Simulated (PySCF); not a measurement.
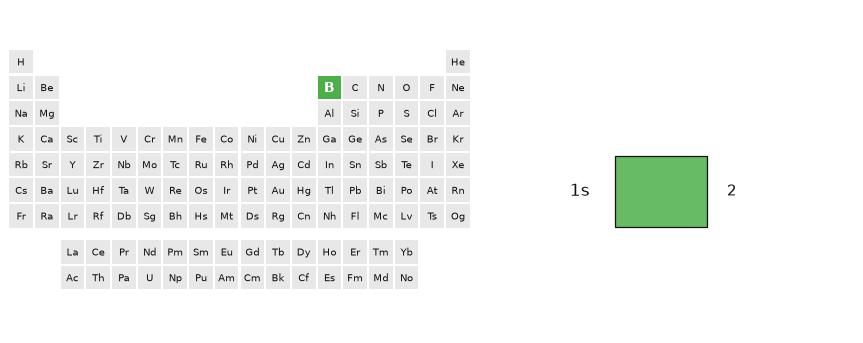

*Left, the place of boron in the periodic table; right, the outer shells of the nominal configuration: a box for each of the 2l + 1 orbitals, shaded by the share of the shell that is filled, with the electron count at the right.*

# B³⁺: atomic calculation

- system: B³⁺, configuration 1s2, multiplicity 1.
- method: unrestricted PBE, Sapporo-DZP-2012, spin-free X2C-1e, Gaussian nucleus (PySCF)

**Input file**
```python
from pyscf import gto, scf, dft, mp, cc
import basis_set_exchange as bse
mol = gto.M(atom="B 0 0 0", charge=3, spin=0, symmetry="D2h",
            basis=gto.basis.parse(bse.get_basis("Sapporo-DZP-2012", elements=["B"], fmt="nwchem", header=False)),
            nucmod="G")
mf = dft.UKS(mol, xc="PBE").sfx2c1e()
mf.irrep_nelec = {'Ag': (1, 1)}
mf.kernel()
```

The script is an equivalent of what the driver set up; the driver computed the properties (radii, ⟨L²⟩, response) afterwards. It also set what the script leaves out: max_cycle = 50, level_shift = 10.0, guess = atom. It held the occupations shell by shell, which the script's counts by irreducible representation don't always enforce.

Hardware: 1 thread of Arm Neoverse N1, 15 GiB of memory available, shared host.

Launched within a batch (the task file carries these settings):
```bash
OMP_NUM_THREADS=1 python <driver script> TASK.json OUT
```

**Output (extracts)**
```
damping factor = 0
level_shift factor = 10.0
DIIS = <class 'pyscf.scf.diis.CDIIS'>
diis_start_cycle = 1
diis_space = 10
diis_damp = 0
SCF conv_tol = 1e-09
SCF conv_tol_grad = None
number electrons alpha = 1  beta = 1
irrep_nelec {'Ag': (1, 1), 'B1g': (0, 0), 'B2g': (0, 0), 'B3g': (0, 0), 'B1u': (0, 0), 'B2u': (0, 0), 'B3u': (0, 0)}
XC functionals = PBE
    J. P. Perdew, K. Burke, and M. Ernzerhof.,  Phys. Rev. Lett. 77, 3865 (1996)
    J. P. Perdew, K. Burke, and M. Ernzerhof.,  Phys. Rev. Lett. 78, 1396 (1997)
    J. P. Perdew, K. Burke, and M. Ernzerhof.,  Phys. Rev. Lett. 77, 3865 (1996)
    J. P. Perdew, K. Burke, and M. Ernzerhof.,  Phys. Rev. Lett. 78, 1396 (1997)
alpha HOMO (Ag) = -6.69843513495835  LUMO (Ag) = -0.374118054053646
  HOMO = -6.69843513496  LUMO = -0.374118054054  gap/eV = 172.09343
cycle= 1 E= -21.9840726129851  delta_E=  2.6  |g|= 0.078  |ddm|= 0.913
alpha HOMO (Ag) = -8.5117422001678  LUMO (Ag) = 8.46245785887528
  HOMO = -8.51174220017  LUMO = 8.46245785888  gap/eV = 461.89151
cycle= 2 E= -21.9845415171877  delta_E= -0.000469  |g|= 0.0375  |ddm|= 0.00668
alpha HOMO (Ag) = -8.49979885375778  LUMO (Ag) = 8.46608691506996
  HOMO = -8.49979885376  LUMO = 8.46608691507  gap/eV = 461.66527
cycle= 3 E= -21.9846553107886  delta_E= -0.000114  |g|= 0.021  |ddm|= 0.00239
alpha HOMO (Ag) = -8.49987685198659  LUMO (Ag) = 8.46731516732933
  HOMO = -8.49987685199  LUMO = 8.46731516733  gap/eV = 461.70081
cycle= 4 E= -21.9846923298277  delta_E= -3.7e-05  |g|= 0.0119  |ddm|= 0.00124
alpha HOMO (Ag) = -8.49981184179994  LUMO (Ag) = 8.46742568119549
  HOMO = -8.4998118418  LUMO = 8.4674256812  gap/eV = 461.70205
cycle= 5 E= -21.9847045862572  delta_E= -1.23e-05  |g|= 0.00686  |ddm|= 0.00067
alpha HOMO (Ag) = -8.49981276419437  LUMO (Ag) = 8.46743154437241
  HOMO = -8.49981276419  LUMO = 8.46743154437  gap/eV = 461.70223
cycle= 6 E= -21.9847087280033  delta_E= -4.14e-06  |g|= 0.00398  |ddm|= 0.000377
alpha HOMO (Ag) = -8.49981367801358  LUMO (Ag) = 8.46740502480971
  HOMO = -8.49981367801  LUMO = 8.46740502481  gap/eV = 461.70154
cycle= 7 E= -21.9847101418923  delta_E= -1.41e-06  |g|= 0.00233  |ddm|= 0.000218
alpha HOMO (Ag) = -8.49981389970653  LUMO (Ag) = 8.46739488894795
  HOMO = -8.49981389971  LUMO = 8.46739488895  gap/eV = 461.70127
cycle= 8 E= -21.9847106274486  delta_E= -4.86e-07  |g|= 0.00136  |ddm|= 0.000128
alpha HOMO (Ag) = -8.49981391400242  LUMO (Ag) = 8.46739259400289
  HOMO = -8.499813914  LUMO = 8.467392594  gap/eV = 461.70121
cycle= 9 E= -21.9847107947901  delta_E= -1.67e-07  |g|= 0.000799  |ddm|= 7.55e-05
alpha HOMO (Ag) = -8.49981387378512  LUMO (Ag) = 8.46739215637569
  HOMO = -8.49981387379  LUMO = 8.46739215638  gap/eV = 461.70119
cycle= 10 E= -21.984710852587  delta_E= -5.78e-08  |g|= 0.00047  |ddm|= 4.48e-05
alpha HOMO (Ag) = -8.49981382616449  LUMO (Ag) = 8.46739214915571
  HOMO = -8.49981382616  LUMO = 8.46739214916  gap/eV = 461.70119
cycle= 11 E= -21.9847108725761  delta_E= -2e-08  |g|= 0.000276  |ddm|= 2.66e-05
alpha HOMO (Ag) = -8.49981357449649  LUMO (Ag) = 8.46738960326114
  HOMO = -8.4998135745  LUMO = 8.46738960326  gap/eV = 461.70112
cycle= 12 E= -21.984710879494  delta_E= -6.92e-09  |g|= 0.000162  |ddm|= 1.58e-05
alpha HOMO (Ag) = -8.49981355113993  LUMO (Ag) = 8.46739536689652
  HOMO = -8.49981355114  LUMO = 8.4673953669  gap/eV = 461.70127
cycle= 13 E= -21.9847108818906  delta_E= -2.4e-09  |g|= 9.56e-05  |ddm|= 9.36e-06
alpha HOMO (Ag) = -8.49981354872022  LUMO (Ag) = 8.46739351571157
  HOMO = -8.49981354872  LUMO = 8.46739351571  gap/eV = 461.70122
cycle= 14 E= -21.9847108827213  delta_E= -8.31e-10  |g|= 5.63e-05  |ddm|= 5.56e-06
alpha HOMO (Ag) = -8.49981356148996  LUMO (Ag) = 8.46739333634491
  HOMO = -8.49981356149  LUMO = 8.46739333634  gap/eV = 461.70122
cycle= 15 E= -21.9847108830094  delta_E= -2.88e-10  |g|= 3.31e-05  |ddm|= 3.3e-06
alpha HOMO (Ag) = -8.49981356636621  LUMO (Ag) = 8.46739262627317
  HOMO = -8.49981356637  LUMO = 8.46739262627  gap/eV = 461.70120
cycle= 16 E= -21.9847108831093  delta_E= -9.99e-11  |g|= 1.95e-05  |ddm|= 1.96e-06
converged SCF energy = -21.9847108831093  <S^2> = 4.4408921e-16  2S+1 = 1
```

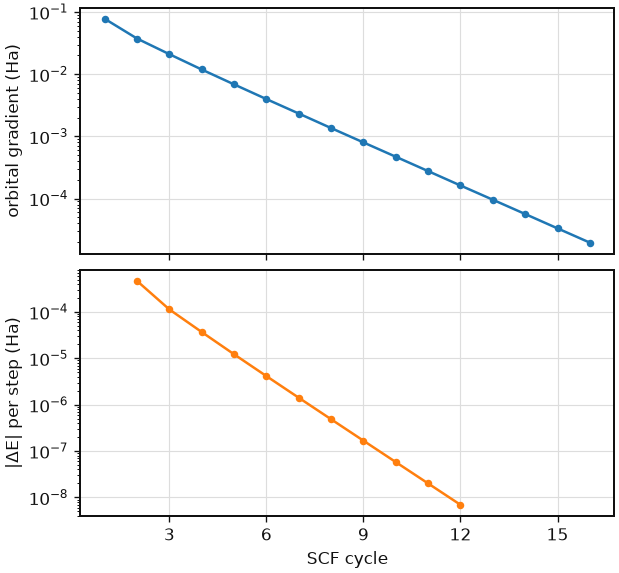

*Convergence: orbital gradient and change of the energy from step to step (the smallest changes aren't drawn) against the SCF cycle.*

The residual falls at every step. It goes from 0.078 to 1.9×10⁻⁵ in 16 steps.

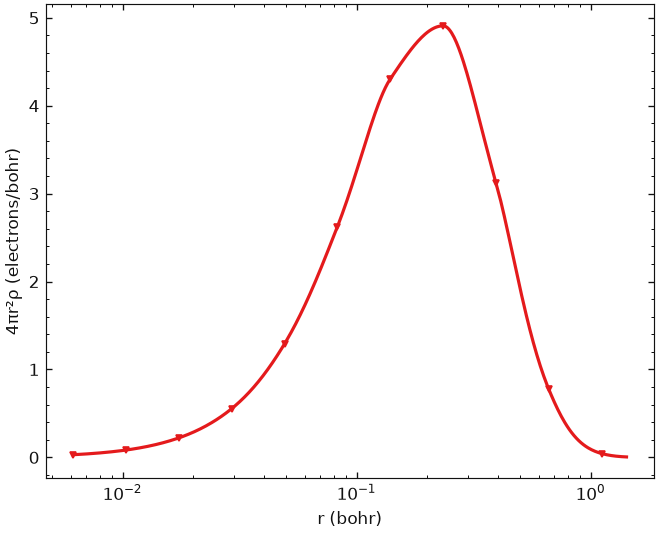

*Spherically averaged radial density 4πr²ρ of the mean field; markers are the stored points, which are sparse, and the line is a monotone interpolation between them.*

The largest stored value is 4.91 electrons/bohr at r = 0.23 bohr. Root-mean-square radii of the shells: 1s 0.379 bohr.

**Key numbers**

| quantity | value |
| --- | --- |
| outcome | converged |
| total energy | −21.984711 hartree |
| SCF iterations | 16 |

**Notes**

To bear in mind: level shift left on, which raises the virtual orbital energies.

The PySCF run behind this needed 0.23 s of wall time on one thread of Arm Neoverse N1. The machine was shared, so the time is rough. Work shared with other runs, such as the integrals, isn't counted.
